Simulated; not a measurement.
# C$_{3}$H$_{10}$Ge (SMILES [CH3][GeH]([CH3])[CH3]): what the fields show

```xyz
14

C    -3.3399   -0.0418   -0.2365
C    -0.5247    1.4779    0.1378
C    -1.6627   -0.4064    2.4892
Ge   -2.1506    0.8506    1.0543
H    -4.2571   -0.3964    0.2583
H    -2.8304   -0.9090   -0.6850
H    -3.6265    0.6482   -1.0448
H    -2.8893    2.0671    1.6715
H     0.0140    0.6254   -0.3049
H     0.1502    1.9856    0.8438
H    -0.7785    2.1837   -0.6679
H    -0.9989    0.0768    3.2225
H    -2.5603   -0.7640    3.0168
H    -1.1378   -1.2779    2.0677
```

Geometry: B3LYP-D3(BJ)/def2-SVP.

Method: isolated molecule in a Gaussian basis; Kohn-Sham density functional theory, functional PBE0.

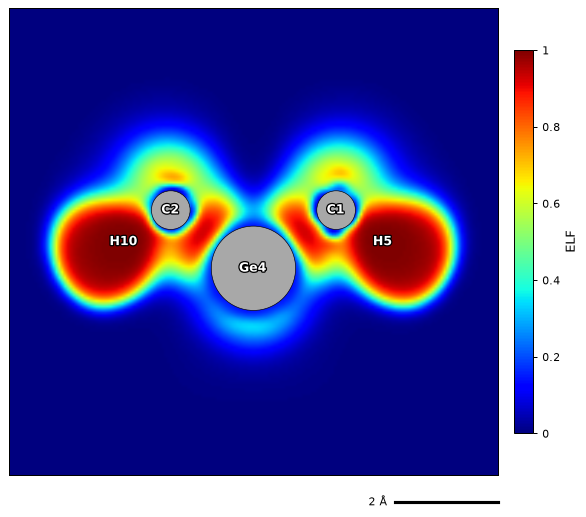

Figure 1. Electron localisation function on the plane of atoms Ge4, C1 and H5. Grey discs cover the atomic cores.

Describe what can be read from this map.

The section cuts through C, Ge and H sites. C–Ge (1.97 Å): the ELF peaks at about 0.95 in the valence shell of C, 0.7 Å from its nucleus, and is about 0.70 at the midpoint. C–H (1.10 Å): the ELF climbs to about 1 towards the hydrogen, as it does in any bond to H; a covalent bond by its length.

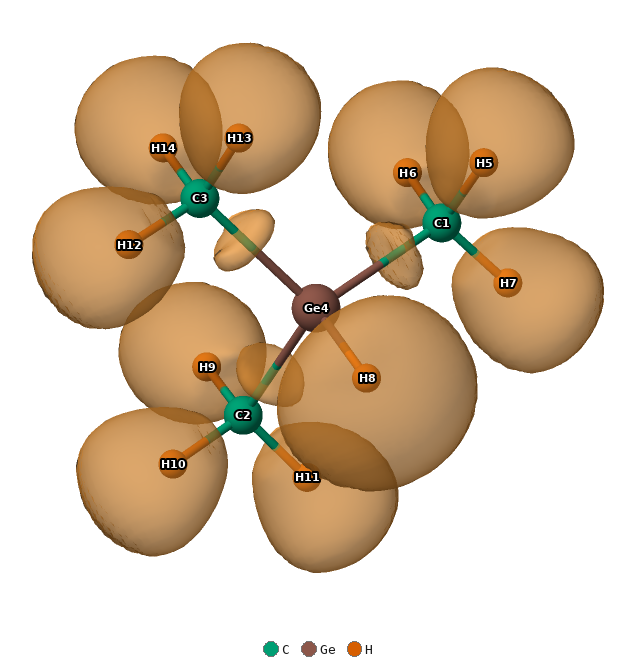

Figure 2. Isosurface of the electron localisation function at 0.85 (orange), seen at a tilt. Only the valence region is drawn (cores and ρ < 0.01 e/Å³ removed).

Describe the localisation domains.

At this value the surface marks out ten regions around hydrogen nuclei and three lobes of the valence shell of C pointing towards Ge (polar bonds).

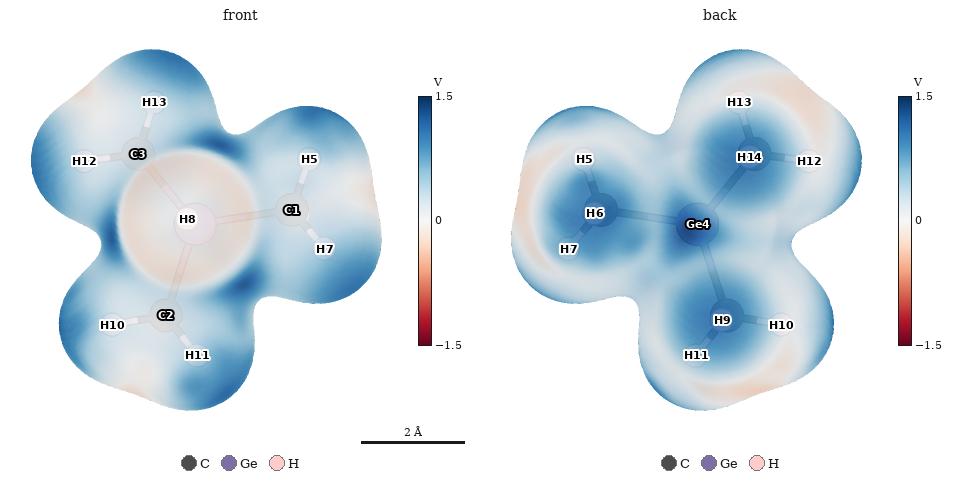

Figure 3. The molecular electrostatic potential painted on the density surface at 0.004 e/bohr³, seen from the front and from behind; red is negative and blue positive.

Which sites attract a positive test charge, and which a negative one?

A positive charge is drawn to the negative regions and a negative charge to the positive ones. The most negative region (about −0.2 V) lies over C1, C2 and C3, the most positive (about +1.2 V, or +28 kcal/mol for a unit charge) over Ge4.

How polar is the molecule by this calculation?

Its dipole moment is 0.49 D.

Time and hardware: the run behind this (14 atoms in its input) took 4.5 s of wall time on 2 threads of AMD EPYC 9R45 (Zen 5). Launch command: `dft run input.yaml --threads 2 --pin off --max-ram 4350MiB --events-out events.jsonl --progress --plain --runs-dir runs`. The host was shared, and the program was a development build.
